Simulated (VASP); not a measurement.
# HF on Si(100), buckled dimers

Aim: how strongly HF binds to Si(100), buckled dimers, and how it shifts the vacuum level. The molecule starts over a lower dimer atom site, upright.

Method: PBE with D3(BJ); plane waves and PAW (Si, H), in the first sound run; inputs show where later runs differ, in VASP 6.6.1.

## 1. The starting structure

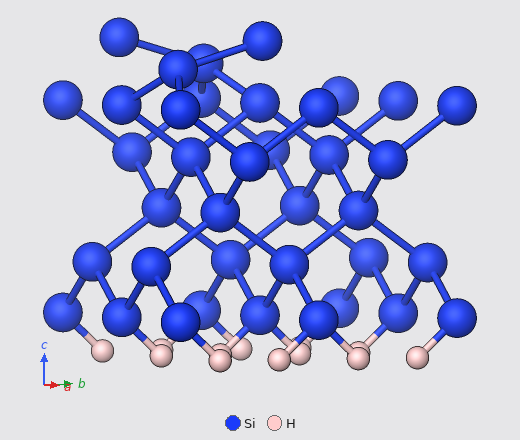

The cell as given, from the side, with the c axis up (silicon blue, hydrogen pink). Some periodic images of atoms are drawn too.

The cell holds 32 atoms: 24 Si and 8 H. Its edges and angles: a = 7.707 Å, b = 7.707 Å, c = 25.549 Å, α = 90.0°, β = 90.0°, γ = 90.0°. It derives from Si. six layers of Si with buckled dimers on top and H below. Vacuum lies along c.

## 2. Surface relaxation

The free atoms relax, while those held by selective dynamics keep their cut positions.

File INCAR:

```
SYSTEM = Si3H
PREC = Normal
ENCUT = 400
EDIFF = 1E-05
NELM = 120
ISMEAR = 0
SIGMA = 0.05
LREAL = Auto
ALGO = Fast
GGA = PE
IVDW = 12
NBANDS = 80
LORBIT = 11
LWAVE = .FALSE.
LCHARG = .FALSE.
KPAR = 4
NCORE = 2
IBRION = 2
NSW = 40
ISIF = 2
EDIFFG = -0.03
POTIM = 0.4
MAXMIX = 40
IDIPOL = 3
LDIPOL = .TRUE.
DIPOL = 0.5 0.5 0.423
```

File POSCAR:

```
Si3H
1.0
    7.7074639149      0.0000000000      0.0000000000
    0.0000000000      7.7074639149      0.0000000000
    0.0000000000      0.0000000000     25.5491610000
Si H
24 8
Selective dynamics
Direct
    0.0000000000      0.0000000000      0.3328003600  F F F
    0.5000000000      0.0000000000      0.3328003600  F F F
    0.0000000000      0.5000000000      0.3328003600  F F F
    0.5000000000      0.5000000000      0.3328003600  F F F
    0.2500000000      0.0000000000      0.3861289200  F F F
    0.7500000000      0.0000000000      0.3861289200  F F F
    0.2500000000      0.5000000000      0.3861289200  F F F
    0.7500000000      0.5000000000      0.3861289200  F F F
    0.2500000000      0.2500000000      0.4394574800  T T T
    0.7500000000      0.2500000000      0.4394574800  T T T
    0.2500000000      0.7500000000      0.4394574800  T T T
    0.7500000000      0.7500000000      0.4394574800  T T T
    0.0000000000      0.2500000000      0.4927860400  T T T
    0.5000000000      0.2500000000      0.4927860400  T T T
    0.0000000000      0.7500000000      0.4927860400  T T T
    0.5000000000      0.7500000000      0.4927860400  T T T
    0.0000000000      0.0000000000      0.5461146100  T T T
    0.5000000000      0.0000000000      0.5461146100  T T T
    0.0000000000      0.5000000000      0.5461146100  T T T
    0.5000000000      0.5000000000      0.5461146100  T T T
    0.2500000000      0.0973082700      0.6111852400  T T T
    0.7500000000      0.0973082700      0.5837870800  T T T
    0.2500000000      0.4026917300      0.5837870800  T T T
    0.7500000000      0.4026917300      0.6111852400  T T T
    0.0000000000      0.1430561400      0.2935517100  F F F
    0.0000000000      0.8569438600      0.2935517100  F F F
    0.5000000000      0.1430561400      0.2935517100  F F F
    0.5000000000      0.8569438600      0.2935517100  F F F
    0.0000000000      0.6430561400      0.2935517100  F F F
    0.0000000000      0.3569438600      0.2935517100  F F F
    0.5000000000      0.6430561400      0.2935517100  F F F
    0.5000000000      0.3569438600      0.2935517100  F F F
```

File KPOINTS:

```
Automatic mesh
0
Gamma
3 3 1
0 0 0
```

The projector-augmented-wave data sets are Si and H (PBE family, release 64).

Launch:

```sh
$ mpirun -np 8 vasp_std
```

The program printed:

```text
[banner, memory and clock lines left out]
running    8 mpi-ranks, on    1 nodes
 distrk:  each k-point on    2 cores,    4 groups
 distr:  one band on    2 cores,    1 groups

 POSCAR found type information on POSCAR SiH
 POSCAR found :  2 types and      32 ions
 LDA part: xc-table for (Slater+PW92), standard interpolation
 POSCAR, INCAR and KPOINTS ok, starting setup
 FFT: planning ... GRIDC
 FFT: planning ... GRID_SOFT
 FFT: planning ... GRID
 WAVECAR not read
 entering main loop
       N       E                     dE             d eps       ncg     rms          rms(c)
DAV:   1     0.445157019375E+03    0.44516E+03   -0.28516E+04   640   0.762E+02
DAV:   2    -0.100576798487E+03   -0.54573E+03   -0.52422E+03   896   0.163E+02
DAV:   3    -0.152946115900E+03   -0.52369E+02   -0.51608E+02   760   0.501E+01
DAV:   4    -0.154699204130E+03   -0.17531E+01   -0.17457E+01   944   0.109E+01
DAV:   5    -0.154765712139E+03   -0.66508E-01   -0.66455E-01   904   0.205E+00    0.189E+01
RMM:   6    -0.150902725796E+03    0.38630E+01   -0.27227E+00   640   0.304E+00    0.110E+01
RMM:   7    -0.149472687684E+03    0.14300E+01   -0.45285E+00   644   0.442E+00    0.162E+00
RMM:   8    -0.149436913454E+03    0.35774E-01   -0.50140E-01   665   0.190E+00    0.958E-01
RMM:   9    -0.149407556196E+03    0.29357E-01   -0.17989E-01   665   0.101E+00    0.331E-01
RMM:  10    -0.149407237191E+03    0.31901E-03   -0.44027E-02   749   0.503E-01    0.307E-01
RMM:  11    -0.149406616199E+03    0.62099E-03   -0.64257E-03   680   0.228E-01    0.147E-01
RMM:  12    -0.149405928296E+03    0.68790E-03   -0.51571E-03   657   0.167E-01    0.543E-02
RMM:  13    -0.149407625849E+03   -0.16976E-02   -0.17062E-03   695   0.985E-02    0.352E-02
RMM:  14    -0.149409226062E+03   -0.16002E-02   -0.69230E-04   648   0.621E-02    0.260E-02
RMM:  15    -0.149410199494E+03   -0.97343E-03   -0.30501E-04   639   0.395E-02    0.123E-02
RMM:  16    -0.149410774975E+03   -0.57548E-03   -0.92962E-05   564   0.246E-02    0.860E-03
RMM:  17    -0.149411090049E+03   -0.31507E-03   -0.39733E-05   503   0.160E-02    0.495E-03
RMM:  18    -0.149411213703E+03   -0.12365E-03   -0.20850E-05   466   0.103E-02    0.409E-03
RMM:  19    -0.149411340740E+03   -0.12704E-03   -0.12470E-05   447   0.764E-03    0.197E-03
RMM:  20    -0.149411359815E+03   -0.19075E-04   -0.32003E-06   395   0.447E-03    0.142E-03
RMM:  21    -0.149411398674E+03   -0.38859E-04   -0.25659E-06   377   0.356E-03    0.676E-04
RMM:  22    -0.149411416392E+03   -0.17718E-04   -0.12003E-06   325   0.262E-03    0.380E-04
RMM:  23    -0.149411424294E+03   -0.79018E-05   -0.51359E-07   262   0.209E-03
   1 F= -.15565939E+03 E0= -.15565892E+03  d E =-.155659E+03
 curvature:   0.00 expect dE= 0.000E+00 dE for cont linesearch  0.000E+00
 trial: gam= 0.00000 g(F)=  0.450E+00 g(S)=  0.000E+00 ort = 0.000E+00 (trialstep = 0.100E+01)
 search vector abs. value=  0.450E+00
 bond charge predicted
       N       E                     dE             d eps       ncg     rms          rms(c)
DAV:   1    -0.149830240114E+03   -0.41882E+00   -0.40043E+00   704   0.454E+00    0.922E-01
RMM:   2    -0.149836128198E+03   -0.58881E-02   -0.21776E-01   646   0.130E+00    0.358E-01
RMM:   3    -0.149842907413E+03   -0.67792E-02   -0.45071E-02   670   0.664E-01    0.160E-01
RMM:   4    -0.149843628665E+03   -0.72125E-03   -0.12116E-02   733   0.338E-01    0.123E-01
RMM:   5    -0.149844385737E+03   -0.75707E-03   -0.19190E-03   677   0.136E-01    0.313E-02
RMM:   6    -0.149844438299E+03   -0.52562E-04   -0.76301E-04   743   0.738E-02    0.147E-02
RMM:   7    -0.149844485321E+03   -0.47022E-04   -0.74630E-05   576   0.241E-02    0.107E-02
RMM:   8    -0.149844523348E+03   -0.38027E-04   -0.13777E-05   443   0.100E-02    0.563E-03
RMM:   9    -0.149844533876E+03   -0.10528E-04   -0.58986E-06   437   0.661E-03    0.219E-03
RMM:  10    -0.149844549160E+03   -0.15284E-04   -0.45667E-06   434   0.500E-03    0.919E-04
RMM:  11    -0.149844555921E+03   -0.67601E-05   -0.14211E-06   351   0.333E-03
   2 F= -.15606463E+03 E0= -.15606450E+03  d E =-.405242E+00
[... from here on, the cycles between the ionic steps are left out ...]
   3 F= -.15649227E+03 E0= -.15649206E+03  d E =-.832878E+00
   4 F= -.15649508E+03 E0= -.15649487E+03  d E =-.835689E+00
   5 F= -.15661167E+03 E0= -.15661142E+03  d E =-.116597E+00
   6 F= -.15664627E+03 E0= -.15664602E+03  d E =-.151194E+00
   7 F= -.15670980E+03 E0= -.15670956E+03  d E =-.635290E-01
   8 F= -.15671734E+03 E0= -.15671710E+03  d E =-.710725E-01
   9 F= -.15674132E+03 E0= -.15674124E+03  d E =-.239782E-01
  10 F= -.15673868E+03 E0= -.15673866E+03  d E =-.213361E-01
  11 F= -.15674528E+03 E0= -.15674524E+03  d E =-.279359E-01
  12 F= -.15675209E+03 E0= -.15675208E+03  d E =-.681164E-02
  13 F= -.15675202E+03 E0= -.15675201E+03  d E =-.673727E-02
  14 F= -.15675611E+03 E0= -.15675611E+03  d E =-.409759E-02
  15 F= -.15675619E+03 E0= -.15675618E+03  d E =-.417282E-02
  16 F= -.15675870E+03 E0= -.15675869E+03  d E =-.250711E-02
  17 F= -.15675883E+03 E0= -.15675882E+03  d E =-.264397E-02
  18 F= -.15676024E+03 E0= -.15676022E+03  d E =-.140896E-02
  19 F= -.15676024E+03 E0= -.15676021E+03  d E =-.140343E-02
  20 F= -.15676059E+03 E0= -.15676055E+03  d E =-.357861E-03
 trial-energy change:   -0.000358  1 .order   -0.000518   -0.001393    0.000356
 step:   1.7308(harm=  2.0395)  dis= 0.00307  next Energy=  -156.760658 (dE=-0.421E-03)
 bond charge predicted
       N       E                     dE             d eps       ncg     rms          rms(c)
DAV:   1    -0.150538645063E+03   -0.39921E-03   -0.52695E-03   704   0.177E-01    0.318E-02
RMM:   2    -0.150538658738E+03   -0.13675E-04   -0.25269E-04   630   0.471E-02    0.145E-02
RMM:   3    -0.150538667258E+03   -0.85209E-05   -0.59978E-05   569   0.239E-02
  21 F= -.15676068E+03 E0= -.15676064E+03  d E =-.442391E-03
 curvature:  -1.21 expect dE=-0.183E-03 dE for cont linesearch -0.196E-04
 trial: gam=-0.02794 g(F)=  0.152E-03 g(S)=  0.000E+00 ort = 0.127E-03 (trialstep = 0.240E+01)
 search vector abs. value=  0.145E-03
 reached required accuracy - stopping structural energy minimisation
```

The job ended after 6.5 min (8 MPI ranks of AMD EPYC 7R43, shared host; peak memory 3.7 GiB).

Lines that name or quote the potential files are left out of all logs, and their timing lines are given in words.

OUTCAR, selected parts (step 2):

```text
ion  position               nearest neighbor table
   1  0.000  0.000  0.333-  25 1.49  26 1.49   5 2.36   6 2.36
   2  0.500  0.000  0.333-  27 1.49  28 1.49   5 2.36   6 2.36
   3  0.000  0.500  0.333-  29 1.49  30 1.49   7 2.36   8 2.36
   4  0.500  0.500  0.333-  31 1.49  32 1.49   7 2.36   8 2.36
   5  0.250  0.000  0.386-   1 2.36   2 2.36   9 2.36  11 2.36
   6  0.750  0.000  0.386-   1 2.36   2 2.36  10 2.36  12 2.36
   7  0.250  0.500  0.386-   3 2.36   4 2.36   9 2.36  11 2.36
   8  0.750  0.500  0.386-   3 2.36   4 2.36  10 2.36  12 2.36
   9  0.250  0.250  0.439-  13 2.36  14 2.36   5 2.36   7 2.36
  10  0.750  0.250  0.439-  13 2.36  14 2.36   6 2.36   8 2.36
  11  0.250  0.750  0.439-  15 2.36  16 2.36   5 2.36   7 2.36
  12  0.750  0.750  0.439-  15 2.36  16 2.36   6 2.36   8 2.36
  13  0.000  0.250  0.493-   9 2.36  10 2.36  17 2.36  19 2.36
  14  0.500  0.250  0.493-   9 2.36  10 2.36  18 2.36  20 2.36
  15  0.000  0.750  0.493-  11 2.36  12 2.36  17 2.36  19 2.36
  16  0.500  0.750  0.493-  11 2.36  12 2.36  18 2.36  20 2.36
  17  0.000  0.000  0.546-  22 2.28  15 2.36  13 2.36  21 2.65
  18  0.500  0.000  0.546-  22 2.28  16 2.36  14 2.36  21 2.65
  19  0.000  0.500  0.546-  23 2.28  15 2.36  13 2.36  24 2.65
  20  0.500  0.500  0.546-  23 2.28  16 2.36  14 2.36  24 2.65
  21  0.250  0.097  0.611-  23 2.46  18 2.65  17 2.65
  22  0.750  0.097  0.584-  17 2.28  18 2.28  24 2.46
  23  0.250  0.403  0.584-  19 2.28  20 2.28  21 2.46
  24  0.750  0.403  0.611-  22 2.46  20 2.65  19 2.65
  25  0.000  0.143  0.294-   1 1.49
  26  0.000  0.857  0.294-   1 1.49
  27  0.500  0.143  0.294-   2 1.49
  28  0.500  0.857  0.294-   2 1.49
  29  0.000  0.643  0.294-   3 1.49
  30  0.000  0.357  0.294-   3 1.49
  31  0.500  0.643  0.294-   4 1.49
  32  0.500  0.357  0.294-   4 1.49

  LATTYP: Found a simple tetragonal cell.
 ALAT       =     7.7074639149
 C/A-ratio  =     3.3148596324

 Subroutine GETGRP returns: Found  4 space group operations
 (whereof  1 operations were pure point group operations)

The static configuration has the point symmetry C_1 .
 The point group associated with its full space group is C_2v.

 Found      4 irreducible k-points:

   k-points           NKPTS =      4   k-points in BZ     NKDIM =      4   number of bands    NBANDS=     80

   dimension x,y,z NGX =    40 NGY =   40 NGZ =  126
   dimension x,y,z NGXF=    80 NGYF=   80 NGZF=  252

   ENCUT  =  400.0 eV  29.40 Ry    5.42 a.u.  12.57 12.57 41.66*2*pi/ulx,y,z

   NELECT =     104.0000    total number of electrons

 k-points in reciprocal lattice and weights: Automatic mesh
   0.00000000  0.00000000  0.00000000       0.111
   0.33333333  0.00000000  0.00000000       0.222
   0.00000000  0.33333333  0.00000000       0.222
   0.33333333  0.33333333  0.00000000       0.444

 Edisp (eV)   -6.22234

 dipolmoment           0.000000      0.000000      0.025721 electrons x Angstroem

 average (electrostatic) potential at core
       1 -90.0267       2 -90.0267       3 -90.0267       4 -90.0267       5 -90.3760
       6 -90.3960       7 -90.3960       8 -90.3760       9 -90.2978      10 -90.2978
      11 -90.6280      12 -90.6280      13 -90.4660      14 -90.4660      15 -90.6968
      16 -90.6968      17 -90.5556      18 -90.5556      19 -90.5556      20 -90.5556
      21 -90.1210      22 -90.9946      23 -90.9946      24 -90.1210      25 -37.7046
      26 -37.6208      27 -37.7046      28 -37.6208      29 -37.6208      30 -37.7046
      31 -37.6208      32 -37.7046

 E-fermi :  -1.4999

 k-point     1 :       0.0000    0.0000    0.0000
  band No.  band energies     occupation
    ...
     48      -2.2625      2.00000
     49      -2.1646      2.00000
     50      -2.1295      2.00000
     51      -1.8913      2.00000
     52      -1.8693      2.00000
     53      -1.3939      0.00270
     54      -0.5437      0.00000
     55      -0.4756      0.00000
     56      -0.3809      0.00000
     57      -0.1611      0.00000
    ...

 k-point     2 :       0.3333    0.0000    0.0000
  band No.  band energies     occupation
    ...
     48      -2.5980      2.00000
     49      -2.2512      2.00000
     50      -2.1776      2.00000
     51      -2.0534      2.00000
     52      -1.7063      2.00000
     53      -0.7682      0.00000
     54      -0.6186      0.00000
     55       0.0270      0.00000
     56       0.2216      0.00000
     57       0.4331      0.00000
    ...

 k-point     3 :       0.0000    0.3333    0.0000
  band No.  band energies     occupation
    ...
     48      -2.3937      2.00000
     49      -2.1379      2.00000
     50      -1.9668      2.00000
     51      -1.8250      2.00000
     52      -1.7803      2.00000
     53      -1.2763      0.00000
     54      -0.5351      0.00000
     55       0.0335      0.00000
     56       0.1941      0.00000
     57       0.3034      0.00000
    ...

 Edisp (eV)   -6.22201

  Total      -4.06107     5.70316    -4.89403     0.00000     0.00000     0.00000
  in kB      -4.28698     6.02042    -5.16628     0.00000     0.00000     0.00000
  external pressure =       -1.14 kB  Pullay stress =        0.00 kB

  energy-cutoff  :      400.00
  volume of cell :     1517.75
      direct lattice vectors                 reciprocal lattice vectors
     7.707463915  0.000000000  0.000000000     0.129744364  0.000000000  0.000000000
     0.000000000  7.707463915  0.000000000     0.000000000  0.129744364  0.000000000
     0.000000000  0.000000000 25.549161000     0.000000000  0.000000000  0.039140229

 POSITION                                       TOTAL-FORCE (eV/Angst)
 -----------------------------------------------------------------------------------
      0.00000      0.00000      8.50277         0.002800     -0.159978     -0.296933
      3.85373      0.00000      8.50277        -0.002800     -0.159978     -0.296933
      0.00000      3.85373      8.50277        -0.002800      0.159978     -0.296933
      3.85373      3.85373      8.50277         0.002800      0.159978     -0.296933
      1.92687      0.00000      9.86527         0.000000     -0.469728     -0.305038
      5.78060      0.00000      9.86527         0.000000     -0.299761     -0.282766
      1.92687      3.85373      9.86527         0.000000      0.299761     -0.282766
      5.78060      3.85373      9.86527         0.000000      0.469728     -0.305038
      1.92687      1.91765     11.14658         0.000000      0.003813     -0.001115
      5.78060      1.93609     11.14658         0.000000     -0.003813     -0.001115
      1.92687      5.77098     11.29141         0.000000      0.001776     -0.020445
      5.78060      5.79022     11.29141         0.000000     -0.001776     -0.020445
      0.00000      1.92687     12.45438         0.000000      0.000000     -0.008739
      3.85373      1.92687     12.45438         0.000000      0.000000     -0.008739
      0.00000      5.78060     12.69892         0.000000      0.000000     -0.026155
      3.85373      5.78060     12.69892         0.000000      0.000000     -0.026155
      0.11379      0.09211     13.96553         0.001766      0.013517     -0.011230
      3.73995      0.09211     13.96553        -0.001766      0.013517     -0.011230
      7.59368      3.76163     13.96553        -0.001766     -0.013517     -0.011230
      3.96752      3.76163     13.96553         0.001766     -0.013517     -0.011230
      1.92687      0.62294     15.42965         0.000000      0.000219      0.005851
      5.78060      0.97869     14.70898         0.000000     -0.010147     -0.002662
      1.92687      2.87504     14.70898        -0.000000      0.010147     -0.002662
      5.78060      3.23079     15.42965         0.000000     -0.000219      0.005851
      0.00000      1.10260      7.50000         0.004982      0.112363      0.331396
      0.00000      6.60486      7.50000        -0.011335     -0.092076      0.297302
      3.85373      1.10260      7.50000        -0.004982      0.112363      0.331396
      3.85373      6.60486      7.50000         0.011335     -0.092076      0.297302
      0.00000      4.95633      7.50000         0.011335      0.092076      0.297302
      0.00000      2.75113      7.50000        -0.004982     -0.112363      0.331396
      3.85373      4.95633      7.50000        -0.011335      0.092076      0.297302
      3.85373      2.75113      7.50000         0.004982     -0.112363      0.331396
 -----------------------------------------------------------------------------------
    total drift:                                0.000000      0.000000      0.172157

  FREE ENERGIE OF THE ION-ELECTRON SYSTEM (eV)
  ---------------------------------------------------
  free  energy   TOTEN  =      -156.7606792787 eV

  energy  without entropy=     -156.7606057717  energy(sigma->0) =     -156.76064253

 reached required accuracy - stopping structural energy minimisation

 vacuum level on the upper side and lower side of the slab         3.281         3.195

 total charge
# of ion       s       p       d       tot
------------------------------------------
    1        0.744   0.996   0.000   1.740
    2        0.744   0.996   0.000   1.740
    3        0.744   0.996   0.000   1.740
    4        0.744   0.996   0.000   1.740
    5        0.745   0.949   0.000   1.695
    6        0.745   0.948   0.000   1.693
    7        0.745   0.948   0.000   1.693
    8        0.745   0.949   0.000   1.695
    9        0.754   0.969   0.000   1.722
   10        0.754   0.969   0.000   1.722
   11        0.749   0.907   0.000   1.657
   12        0.749   0.907   0.000   1.657
   13        0.764   0.919   0.000   1.682
   14        0.764   0.919   0.000   1.682
   15        0.749   0.905   0.000   1.655
   16        0.749   0.905   0.000   1.655
   17        0.757   0.905   0.000   1.663
   18        0.757   0.905   0.000   1.663
   19        0.757   0.905   0.000   1.663
   20        0.757   0.905   0.000   1.663
   21        0.823   0.812   0.000   1.636
   22        0.812   0.813   0.000   1.626
   23        0.812   0.813   0.000   1.626
   24        0.823   0.812   0.000   1.636
   25        0.569   0.016   0.000   0.585
   26        0.570   0.016   0.000   0.586
   27        0.569   0.016   0.000   0.585
   28        0.570   0.016   0.000   0.586
   29        0.570   0.016   0.000   0.586
   30        0.569   0.016   0.000   0.585
   31        0.570   0.016   0.000   0.586
   32        0.569   0.016   0.000   0.585
--------------------------------------------------
tot         22.845  22.179   0.000  45.024

[... 1 further part left out ...]
```

The gap is read on the k-mesh alone, so it is an upper bound where the band edges lie off the mesh. The run keeps the 4 symmetry operations of its start, so it cannot find a distortion of lower symmetry.

[end of part 1 of 10]

[Lines on the potential files, build, host, timing and source positions are cut from VASP's logs without a mark.]

[Logs are printed without paths, hosts, clocks, repeated set-up lines and the standing remarks that a program may print on its own settings, such as how far it seeks lower states.]

[Hosts, paths, dates, database ids (printed as entryN), source tags and the programs' standing remarks are cut or masked in the printed files.]

[Runs that stopped without an error message from VASP are left out.]

[In band tables of VASP the shares of atoms and orbitals are scaled to a sum of 1 inside the atoms' spheres.]
